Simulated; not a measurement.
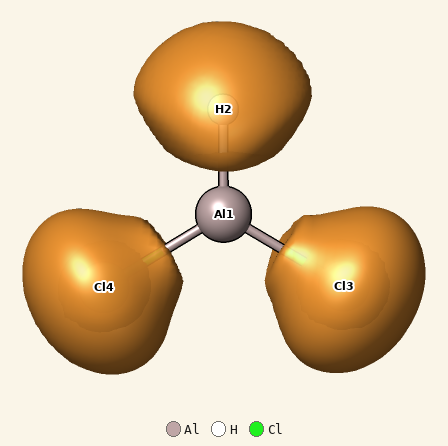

The picture shows: AlCl2H. Isosurface of the ELF at 0.75 (orange), seen across its widest extent. Core shells and regions of very low density are left out.

Computed with RKS PBE0-D4/def2-SVP.

**Describe the localisation domains.**

At this value the surface marks out one region around a hydrogen nucleus and two regions on Cl in which the atom's valence shell and bonds are merged.

Values along some short contacts:
Al–Cl (2.09 Å): the ELF peaks at about 0.85 in the valence shell of Cl, 0.9 Å from its nucleus, and is about 0.80 at the midpoint. Al–H (1.57 Å): the ELF climbs to about 1 towards the hydrogen.

Time and hardware: the PBE0-D4/def2-SVP relaxation behind this (4 atoms in its input) took 8.9 s of wall time on one thread of Arm Neoverse V1, with a peak memory of 0.11 GiB. The host was shared, and the program was a development build.
